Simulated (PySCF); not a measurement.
# CH8FGaN2: core binding energies at several levels of theory

How much do the core binding energies of CH8FGaN2 (`C[NH][Ga@H-]([NH3+])[F]`) depend on the level of theory, and what does each level cost?

The runs use PySCF 2.14.0, with density-fitted response routines of our own; the level of theory stands in each step. All values are computed, except where a source is named. Atoms are numbered from 0 throughout.

## 1. The starting structure

13 atoms, charge 0, multiplicity 1; geometry from: GFN2-xTB. The atoms were then displaced at random by about 0.01 Å, so the start is not that level's minimum.

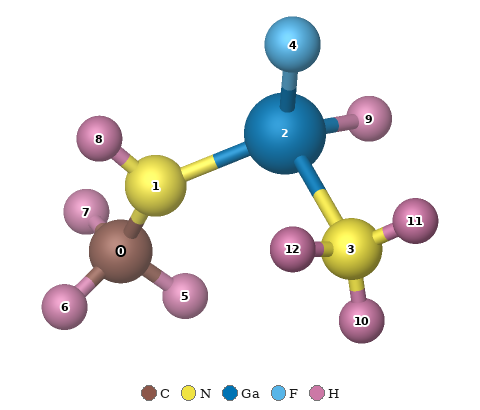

The starting geometry (carbon brown, nitrogen yellow, gallium blue, fluorine blue, hydrogen pink), atoms numbered.

## 2. Relaxing the molecule at PBE0-D3(BJ)/def2-SVP

Job settings and geometry (Å):

```
{"job": {"xc": "PBE0", "basis": "def2-SVP", "d3": "d3bj", "grid": 1, "shake": 0.01, "kind": "geom"}, "charge": 0, "multiplicity": 1}
C     -1.844330     0.233410    -0.920940
N     -0.882950    -0.645730    -0.336070
Ga     0.207080    -0.262510     1.088860
N      2.028470     0.388010    -0.007060
F      1.119720    -1.688490     1.612510
H     -1.556850     1.294330    -0.754840
H     -1.916200     0.092400    -2.006530
H     -2.853470     0.140490    -0.510810
H     -1.210680    -1.594100    -0.374080
H      0.055440     0.800220     2.191090
H      1.989740     1.241110    -0.538670
H      2.813860     0.376910     0.615890
H      2.055970    -0.392930    -0.653420
```

Run with:

```sh
$ OMP_NUM_THREADS=1 python probes_run.py task.json out
```

The driver reads the jobs from task.json and runs them one after another.

What it wrote:

```text
step   0  E = -2176.23533261  max force = 0.025312
step   1  E = -2176.23917953  max force = 0.007713
step   2  E = -2176.23964619  max force = 0.002638
step   3  E = -2176.23985344  max force = 0.001593
step   4  E = -2176.23996316  max force = 0.001925
step   5  E = -2176.24015819  max force = 0.002111
step   6  E = -2176.24029879  max force = 0.001549
step   7  E = -2176.24037367  max force = 0.000755
step   8  E = -2176.24040471  max force = 0.000512
step   9  E = -2176.24042978  max force = 0.001004
step  10  E = -2176.24047532  max force = 0.001409
step  11  E = -2176.24059521  max force = 0.002397
step  12  E = -2176.24071467  max force = 0.004749
step  13  E = -2176.24095348  max force = 0.002607
step  14  E = -2176.24126458  max force = 0.001010
step  15  E = -2176.24159176  max force = 0.003147
step  16  E = -2176.24166957  max force = 0.002477
step  17  E = -2176.24174934  max force = 0.000821
step  18  E = -2176.24177856  max force = 0.000587
step  19  E = -2176.24178757  max force = 0.000468
step  20  E = -2176.24179434  max force = 0.000411
optimisation converged
```

Wall time 2.2 min (1 thread of Arm Neoverse V2, shared host); peak memory 0.5 GiB.

Relaxation path:

```
step  energy from step 0 (eV)  largest force component (eV/Å)
   0                   0.0000                          1.3016
   1                  -0.1047                          0.3966
   2                  -0.1174                          0.1357
   3                  -0.1230                          0.0819
   4                  -0.1260                          0.0990
   5                  -0.1313                          0.1086
   6                  -0.1351                          0.0797
   7                  -0.1372                          0.0388
   8                  -0.1380                          0.0263
   9                  -0.1387                          0.0516
  10                  -0.1399                          0.0725
  11                  -0.1432                          0.1233
  12                  -0.1465                          0.2442
  13                  -0.1530                          0.1341
  14                  -0.1614                          0.0519
  15                  -0.1703                          0.1618
  16                  -0.1724                          0.1274
  17                  -0.1746                          0.0422
  18                  -0.1754                          0.0302
  19                  -0.1756                          0.0241
  20                  -0.1758                          0.0211
```

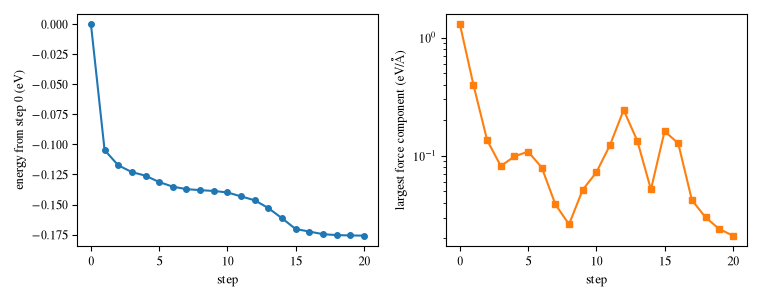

Energy and force, step by step.

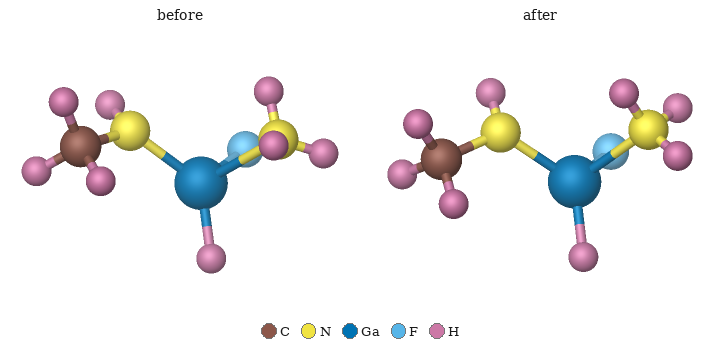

The geometry before (left) and after (right).

Close pairs (by a distance rule), those that changed most:

```
  bond  before (Å)  after (Å)  change (Å)
Ga2–N3       2.223      2.122      -0.101
Ga2–H9       1.539      1.566      +0.027
Ga2–F4       1.772      1.792      +0.020
N3–H11       1.003      1.021      +0.019
 C0–H7       1.093      1.110      +0.016
N1–Ga2       1.835      1.850      +0.016
 C0–N1       1.428      1.441      +0.013
N3–H10       1.006      1.019      +0.013
```

The next job starts from the end point, and lists it.

```
                         at the end point                value
  point group (found at 0.08 Å tolerance)                   C1
rotational constants (GHz, main isotopes)  4.836, 2.096, 1.763
                        dipole moment (D)                 4.74
```

## 3. X-ray photoelectron lines: SCAN, X2C

Job settings and geometry (Å):

```
{"job": {"kind": "xps"}, "charge": 0, "multiplicity": 1}
C     -2.048258     0.242642    -0.667824
N     -0.816816    -0.465515    -0.425664
Ga     0.344902    -0.129721     0.975021
N      2.122643     0.232375    -0.126278
F      1.073210    -1.641245     1.603894
H     -1.979076     1.272218    -0.278956
H     -2.276836     0.336464    -1.747473
H     -2.943122    -0.208685    -0.191883
H     -0.869322    -1.436554    -0.718608
H      0.182880     1.080539     1.955596
H      2.619258     1.108933     0.024944
H      2.738248    -0.546432     0.112661
H      1.864445     0.160066    -1.111033
```

Method: delta-SCF UKS SCAN, pcX-2 on the ionised atom, pcseg-1 elsewhere, spin-free X2C.

What it wrote:

```text
ground state, core basis on atom 0 (C), 154 functions
  cycle   1  E = -2191.94393655  |g| = 7.98e-01
  cycle   2  E = -2191.57393853  |g| = 1.61e+00
  cycle   3  E = -2192.06701994  |g| = 1.73e-01
  cycle   4  E = -2192.07203426  |g| = 7.71e-02
  cycle   5  E = -2192.07319564  |g| = 2.35e-02
  cycle   6  E = -2192.07331470  |g| = 9.92e-03
  cycle   7  E = -2192.07333248  |g| = 1.48e-03
  cycle   8  E = -2192.07333503  |g| = 7.33e-04
  cycle   9  E = -2192.07333150  |g| = 1.54e-04
  E(ground) = -2192.33368504 Eh
hole in C 1s of atom 0
  cycle   1  E = -2180.82261956  |g| = 1.50e+00
  cycle   2  E = -2180.10657024  |g| = 1.85e+00
  cycle   3  E = -2181.32473785  |g| = 3.69e-01
  cycle   4  E = -2181.34577424  |g| = 3.04e-01
  cycle   5  E = -2181.37483371  |g| = 6.67e-02
  cycle   6  E = -2181.37632551  |g| = 1.57e-02
  cycle   7  E = -2181.37642219  |g| = 9.10e-03
  cycle   8  E = -2181.37646512  |g| = 3.35e-03
  cycle   9  E = -2181.37647582  |g| = 1.48e-03
  cycle  10  E = -2181.37647684  |g| = 1.02e-03
  cycle  11  E = -2181.37647634  |g| = 2.97e-04
  E(ion) = -2181.63634672 Eh   <S^2> = 0.7711   hole on atom = 1.000   binding energy = 291.089 eV
ground state, core basis on atom 1 (N), 154 functions
  cycle   1  E = -2192.08758579  |g| = 7.44e-02
  cycle   2  E = -2192.08752785  |g| = 2.72e-02
  cycle   3  E = -2192.08745188  |g| = 3.34e-02
  cycle   4  E = -2192.08767954  |g| = 5.61e-03
  cycle   5  E = -2192.08768937  |g| = 7.83e-04
  cycle   6  E = -2192.08768798  |g| = 2.57e-04
  E(ground) = -2192.34703101 Eh
hole in N 1s of atom 1
  cycle   1  E = -2176.54480195  |g| = 1.87e+00
  cycle   2  E = -2175.82869906  |g| = 2.13e+00
  cycle   3  E = -2177.20030581  |g| = 4.26e-01
  cycle   4  E = -2177.22565273  |g| = 3.26e-01
  cycle   5  E = -2177.25965083  |g| = 7.40e-02
  cycle   6  E = -2177.26150467  |g| = 1.60e-02
  cycle   7  E = -2177.26160884  |g| = 6.68e-03
  cycle   8  E = -2177.26162893  |g| = 1.80e-03
  cycle   9  E = -2177.26163172  |g| = 8.45e-04
  cycle  10  E = -2177.26162994  |g| = 2.74e-04
  E(ion) = -2177.52079371 Eh   <S^2> = 0.7658   hole on atom = 1.000   binding energy = 403.442 eV
ground state, core basis on atom 3 (N), 154 functions
  cycle   1  E = -2192.08521448  |g| = 7.24e-02
  cycle   2  E = -2192.08520222  |g| = 1.48e-02
  cycle   3  E = -2192.08512497  |g| = 2.39e-02
  cycle   4  E = -2192.08525201  |g| = 2.20e-03
  cycle   5  E = -2192.08525381  |g| = 5.85e-04
  cycle   6  E = -2192.08525197  |g| = 1.67e-04
  E(ground) = -2192.34483711 Eh
hole in N 1s of atom 3
  cycle   1  E = -2176.43944281  |g| = 1.85e+00
  cycle   2  E = -2173.29617561  |g| = 2.71e+00
  cycle   3  E = -2176.72210540  |g| = 8.89e-01
  cycle   4  E = -2176.99171245  |g| = 5.26e-01
  cycle   5  E = -2177.11252711  |g| = 1.44e-01
  cycle   6  E = -2177.12023212  |g| = 6.92e-02
  cycle   7  E = -2177.12208085  |g| = 2.55e-02
  cycle   8  E = -2177.12228379  |g| = 8.52e-03
  cycle   9  E = -2177.12231767  |g| = 2.33e-03
  cycle  10  E = -2177.12232086  |g| = 8.29e-04
  cycle  11  E = -2177.12232125  |g| = 2.89e-04
  E(ion) = -2177.38188989 Eh   <S^2> = 0.7651   hole on atom = 1.000   binding energy = 407.163 eV
ground state, core basis on atom 4 (F), 154 functions
  cycle   1  E = -2192.11310143  |g| = 1.24e-01
  cycle   2  E = -2192.11213078  |g| = 9.82e-02
  cycle   3  E = -2192.11260516  |g| = 7.77e-02
  cycle   4  E = -2192.11342853  |g| = 4.16e-03
  cycle   5  E = -2192.11343075  |g| = 1.32e-03
  cycle   6  E = -2192.11343122  |g| = 2.77e-04
  E(ground) = -2192.37859197 Eh
hole in F 1s of atom 4
  cycle   1  E = -2165.85730720  |g| = 2.59e+00
  cycle   2  E = -2165.72481734  |g| = 2.17e+00
  cycle   3  E = -2166.65716578  |g| = 4.86e-01
  cycle   4  E = -2166.58737840  |g| = 5.75e-01
  cycle   5  E = -2166.76151907  |g| = 5.81e-02
  cycle   6  E = -2166.76311924  |g| = 3.11e-02
  cycle   7  E = -2166.76354886  |g| = 7.49e-03
  cycle   8  E = -2166.76357668  |g| = 2.55e-03
  cycle   9  E = -2166.76358285  |g| = 8.97e-04
  cycle  10  E = -2166.76358222  |g| = 2.47e-04
  E(ion) = -2167.03695984 Eh   <S^2> = 0.7571   hole on atom = 1.000   binding energy = 689.581 eV
```

Wall time 25 s (1 thread of Arm Neoverse V2, shared host); peak memory 0.52 GiB.

Binding energies by hole, beside the orbital energy of the ground state; the difference holds orbital relaxation and, for a density functional, its self-interaction error:

```
     hole  stands for                       environment  ΔSCF (eV)  −ε (eV)   ⟨S²⟩
C1s on C0          C0         methyl carbon bonded to N     291.09    273.8  0.771
N1s on N1          N1       nitrogen bonded to C, Ga, H     403.44    384.8  0.766
N1s on N3          N3  donor nitrogen of a Lewis adduct     407.16    387.6  0.765
F1s on F4          F4             fluorine bonded to Ga     689.58    664.0  0.757
```

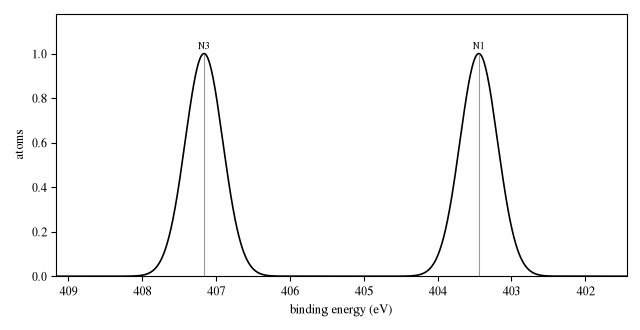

The N1s photoelectron lines, weighted by the number of atoms. Lines are broadened to a width of 0.60 eV (Gaussian).

## 4. X-ray photoelectron lines: B3LYP, X2C

Settings changed since step 3:

```diff
@@ -1,2 +1,2 @@
-{"job": {"kind": "xps"}, "charge": 0, "multiplicity": 1}
+{"job": {"kind": "xps", "xc": "B3LYP"}, "charge": 0, "multiplicity": 1}
 C     -2.048258     0.242642    -0.667824
```

Method: delta-SCF UKS B3LYP, pcX-2 on the ionised atom, pcseg-1 elsewhere, spin-free X2C.

What it wrote:

```text
ground state, core basis on atom 0 (C), 154 functions
  cycle   1  E = -2192.18740946  |g| = 7.48e-01
  cycle   2  E = -2191.95575909  |g| = 1.37e+00
  cycle   3  E = -2192.29981676  |g| = 1.05e-01
  cycle   4  E = -2192.30145807  |g| = 5.71e-02
  cycle   5  E = -2192.30209660  |g| = 1.26e-02
  cycle   6  E = -2192.30212889  |g| = 5.42e-03
  cycle   7  E = -2192.30213291  |g| = 6.74e-04
  cycle   8  E = -2192.30213253  |g| = 3.10e-04
  E(ground) = -2192.30518096 Eh
hole in C 1s of atom 0
  cycle   1  E = -2181.05473515  |g| = 1.51e+00
  cycle   2  E = -2180.57091689  |g| = 1.72e+00
  cycle   3  E = -2181.57343782  |g| = 2.68e-01
  cycle   4  E = -2181.59753065  |g| = 1.06e-01
  cycle   5  E = -2181.60113544  |g| = 3.58e-02
  cycle   6  E = -2181.60159044  |g| = 7.86e-03
  cycle   7  E = -2181.60161475  |g| = 3.60e-03
  cycle   8  E = -2181.60162171  |g| = 1.14e-03
  cycle   9  E = -2181.60162283  |g| = 5.47e-04
  cycle  10  E = -2181.60162384  |g| = 2.70e-04
  E(ion) = -2181.60462101 Eh   <S^2> = 0.7605   hole on atom = 1.000   binding energy = 291.177 eV
ground state, core basis on atom 1 (N), 154 functions
  cycle   1  E = -2192.31551793  |g| = 5.38e-02
  cycle   2  E = -2192.31541994  |g| = 2.93e-02
  cycle   3  E = -2192.31541775  |g| = 2.92e-02
  cycle   4  E = -2192.31559270  |g| = 1.97e-03
  cycle   5  E = -2192.31559125  |g| = 4.85e-04
  E(ground) = -2192.31871646 Eh
hole in N 1s of atom 1
  cycle   1  E = -2176.78356579  |g| = 1.88e+00
  cycle   2  E = -2176.20303770  |g| = 2.08e+00
  cycle   3  E = -2177.45704832  |g| = 3.21e-01
  cycle   4  E = -2177.48153816  |g| = 1.74e-01
  cycle   5  E = -2177.49099026  |g| = 4.59e-02
  cycle   6  E = -2177.49168753  |g| = 8.33e-03
  cycle   7  E = -2177.49171582  |g| = 3.04e-03
  cycle   8  E = -2177.49172021  |g| = 9.99e-04
  cycle   9  E = -2177.49172067  |g| = 5.05e-04
  cycle  10  E = -2177.49172075  |g| = 1.15e-04
  E(ion) = -2177.49495991 Eh   <S^2> = 0.7593   hole on atom = 1.000   binding energy = 403.375 eV
ground state, core basis on atom 3 (N), 154 functions
  cycle   1  E = -2192.31296690  |g| = 5.54e-02
  cycle   2  E = -2192.31283990  |g| = 3.34e-02
  cycle   3  E = -2192.31293087  |g| = 2.58e-02
  cycle   4  E = -2192.31306691  |g| = 3.13e-03
  cycle   5  E = -2192.31307068  |g| = 4.27e-04
  E(ground) = -2192.31622090 Eh
hole in N 1s of atom 3
  cycle   1  E = -2176.67599737  |g| = 1.86e+00
  cycle   2  E = -2174.96379380  |g| = 2.33e+00
  cycle   3  E = -2177.03141588  |g| = 8.16e-01
  cycle   4  E = -2177.28491708  |g| = 3.88e-01
  cycle   5  E = -2177.34606075  |g| = 1.06e-01
  cycle   6  E = -2177.35002911  |g| = 4.83e-02
  cycle   7  E = -2177.35082205  |g| = 1.21e-02
  cycle   8  E = -2177.35087593  |g| = 3.42e-03
  cycle   9  E = -2177.35088079  |g| = 1.21e-03
  cycle  10  E = -2177.35088099  |g| = 3.45e-04
  E(ion) = -2177.35415733 Eh   <S^2> = 0.7595   hole on atom = 1.000   binding energy = 407.138 eV
ground state, core basis on atom 4 (F), 154 functions
  cycle   1  E = -2192.34988807  |g| = 8.33e-02
  cycle   2  E = -2192.34963423  |g| = 5.26e-02
  cycle   3  E = -2192.34974995  |g| = 4.47e-02
  cycle   4  E = -2192.35004085  |g| = 3.03e-03
  cycle   5  E = -2192.35004104  |g| = 8.60e-04
  cycle   6  E = -2192.35004162  |g| = 1.43e-04
  E(ground) = -2192.35412159 Eh
hole in F 1s of atom 4
  cycle   1  E = -2166.10342021  |g| = 2.60e+00
  cycle   2  E = -2166.15286077  |g| = 2.10e+00
  cycle   3  E = -2166.98586302  |g| = 3.04e-01
  cycle   4  E = -2166.96660217  |g| = 3.26e-01
  cycle   5  E = -2167.01757145  |g| = 2.32e-02
  cycle   6  E = -2167.01775200  |g| = 1.32e-02
  cycle   7  E = -2167.01782671  |g| = 1.87e-03
  cycle   8  E = -2167.01782851  |g| = 6.94e-04
  cycle   9  E = -2167.01782902  |g| = 2.39e-04
  E(ion) = -2167.02222592 Eh   <S^2> = 0.7547   hole on atom = 1.000   binding energy = 689.316 eV
```

Wall time 33 s (1 thread of Arm Neoverse V2, shared host); peak memory 0.61 GiB.

The holes in one table. −ε is the ground-state orbital energy:

```
     hole  stands for                       environment  ΔSCF (eV)  −ε (eV)   ⟨S²⟩
C1s on C0          C0         methyl carbon bonded to N     291.18    277.2  0.761
N1s on N1          N1       nitrogen bonded to C, Ga, H     403.37    388.5  0.759
N1s on N3          N3  donor nitrogen of a Lewis adduct     407.14    391.4  0.759
F1s on F4          F4             fluorine bonded to Ga     689.32    669.5  0.755
```

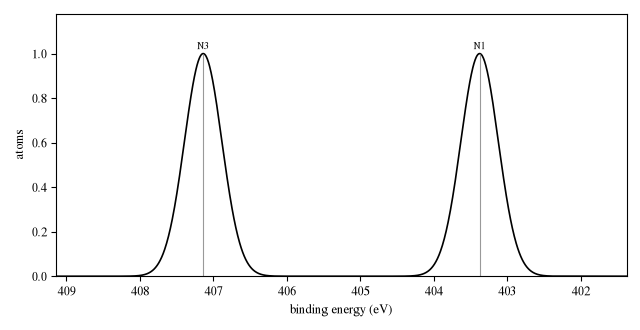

The N1s photoelectron lines, weighted by the number of atoms. Lines are broadened to a width of 0.60 eV (Gaussian).

## 5. Core-electron binding energies: PBE0, X2C

Settings changed since step 4:

```diff
@@ -1,2 +1,2 @@
-{"job": {"kind": "xps", "xc": "B3LYP"}, "charge": 0, "multiplicity": 1}
+{"job": {"kind": "xps", "xc": "PBE0"}, "charge": 0, "multiplicity": 1}
 C     -2.048258     0.242642    -0.667824
```

Method: delta-SCF UKS PBE0, pcX-2 on the ionised atom, pcseg-1 elsewhere, spin-free X2C.

What it wrote:

```text
ground state, core basis on atom 0 (C), 154 functions
  cycle   1  E = -2191.61074752  |g| = 6.86e-01
  cycle   2  E = -2191.46874495  |g| = 1.15e+00
  cycle   3  E = -2191.70613000  |g| = 8.02e-02
  cycle   4  E = -2191.70702082  |g| = 4.66e-02
  cycle   5  E = -2191.70745868  |g| = 9.56e-03
  cycle   6  E = -2191.70747628  |g| = 3.90e-03
  cycle   7  E = -2191.70747806  |g| = 4.87e-04
  E(ground) = -2191.71049339 Eh
hole in C 1s of atom 0
  cycle   1  E = -2180.48263944  |g| = 1.51e+00
  cycle   2  E = -2180.14357465  |g| = 1.59e+00
  cycle   3  E = -2181.00303837  |g| = 2.54e-01
  cycle   4  E = -2181.02576666  |g| = 8.35e-02
  cycle   5  E = -2181.02814535  |g| = 2.87e-02
  cycle   6  E = -2181.02846199  |g| = 5.84e-03
  cycle   7  E = -2181.02847767  |g| = 3.35e-03
  cycle   8  E = -2181.02848412  |g| = 1.24e-03
  cycle   9  E = -2181.02848656  |g| = 4.78e-04
  E(ion) = -2181.03146419 Eh   <S^2> = 0.7637   hole on atom = 1.000   binding energy = 290.591 eV
ground state, core basis on atom 1 (N), 154 functions
  cycle   1  E = -2191.72146999  |g| = 7.36e-02
  cycle   2  E = -2191.72140600  |g| = 2.71e-02
  cycle   3  E = -2191.72135421  |g| = 3.14e-02
  cycle   4  E = -2191.72155136  |g| = 2.39e-03
  cycle   5  E = -2191.72155138  |g| = 3.53e-04
  E(ground) = -2191.72466816 Eh
hole in N 1s of atom 1
  cycle   1  E = -2176.20420604  |g| = 1.88e+00
  cycle   2  E = -2175.76852608  |g| = 1.96e+00
  cycle   3  E = -2176.88344425  |g| = 2.99e-01
  cycle   4  E = -2176.90741037  |g| = 1.37e-01
  cycle   5  E = -2176.91326449  |g| = 3.95e-02
  cycle   6  E = -2176.91378400  |g| = 6.65e-03
  cycle   7  E = -2176.91380278  |g| = 2.75e-03
  cycle   8  E = -2176.91380729  |g| = 9.62e-04
  cycle   9  E = -2176.91380829  |g| = 4.87e-04
  E(ion) = -2176.91702274 Eh   <S^2> = 0.7614   hole on atom = 1.000   binding energy = 402.937 eV
ground state, core basis on atom 3 (N), 154 functions
  cycle   1  E = -2191.71850454  |g| = 7.55e-02
  cycle   2  E = -2191.71834260  |g| = 3.82e-02
  cycle   3  E = -2191.71840246  |g| = 3.40e-02
  cycle   4  E = -2191.71865038  |g| = 2.46e-03
  cycle   5  E = -2191.71865276  |g| = 4.26e-04
  E(ground) = -2191.72177369 Eh
hole in N 1s of atom 3
  cycle   1  E = -2176.09835081  |g| = 1.86e+00
  cycle   2  E = -2174.73314913  |g| = 2.18e+00
  cycle   3  E = -2176.50707321  |g| = 7.47e-01
  cycle   4  E = -2176.72206151  |g| = 3.43e-01
  cycle   5  E = -2176.77085704  |g| = 8.79e-02
  cycle   6  E = -2176.77364825  |g| = 3.64e-02
  cycle   7  E = -2176.77409369  |g| = 9.79e-03
  cycle   8  E = -2176.77412885  |g| = 2.93e-03
  cycle   9  E = -2176.77413414  |g| = 1.06e-03
  cycle  10  E = -2176.77413594  |g| = 3.29e-04
  E(ion) = -2176.77735597 Eh   <S^2> = 0.7608   hole on atom = 1.000   binding energy = 406.658 eV
ground state, core basis on atom 4 (F), 154 functions
  cycle   1  E = -2191.75539305  |g| = 1.11e-01
  cycle   2  E = -2191.75517486  |g| = 5.11e-02
  cycle   3  E = -2191.75517654  |g| = 5.19e-02
  cycle   4  E = -2191.75558183  |g| = 3.65e-03
  cycle   5  E = -2191.75558388  |g| = 7.29e-04
  cycle   6  E = -2191.75558532  |g| = 1.09e-04
  E(ground) = -2191.75951977 Eh
hole in F 1s of atom 4
  cycle   1  E = -2165.52922436  |g| = 2.60e+00
  cycle   2  E = -2165.68770561  |g| = 1.99e+00
  cycle   3  E = -2166.42769148  |g| = 2.48e-01
  cycle   4  E = -2166.42337643  |g| = 2.23e-01
  cycle   5  E = -2166.44681221  |g| = 1.64e-02
  cycle   6  E = -2166.44690351  |g| = 8.90e-03
  cycle   7  E = -2166.44693720  |g| = 1.29e-03
  cycle   8  E = -2166.44693875  |g| = 5.59e-04
  cycle   9  E = -2166.44693895  |g| = 1.91e-04
  E(ion) = -2166.45126177 Eh   <S^2> = 0.7552   hole on atom = 1.000   binding energy = 688.673 eV
```

Run time: 32 s. Hardware: 1 thread of Arm Neoverse V2, shared host; peak memory 0.61 GiB.

Binding energies by hole, beside the orbital energy of the ground state; the difference holds orbital relaxation and, for a density functional, its self-interaction error:

```
     hole  stands for                       environment  ΔSCF (eV)  −ε (eV)   ⟨S²⟩
C1s on C0          C0         methyl carbon bonded to N     290.59    278.5  0.764
N1s on N1          N1       nitrogen bonded to C, Ga, H     402.94    390.4  0.761
N1s on N3          N3  donor nitrogen of a Lewis adduct     406.66    393.2  0.761
F1s on F4          F4             fluorine bonded to Ga     688.67    671.9  0.755
```

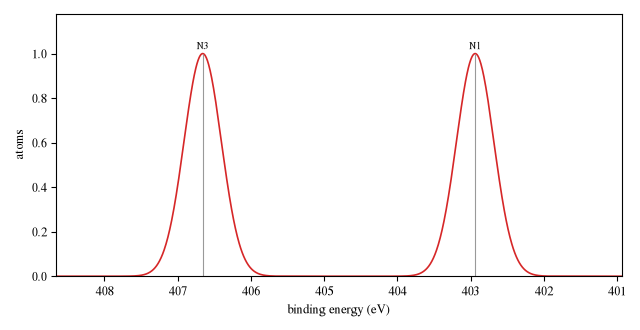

The N1s photoelectron lines, weighted by the number of atoms. Lines are broadened to a width of 0.60 eV (Gaussian).

(Continued in part 2 of 3.)
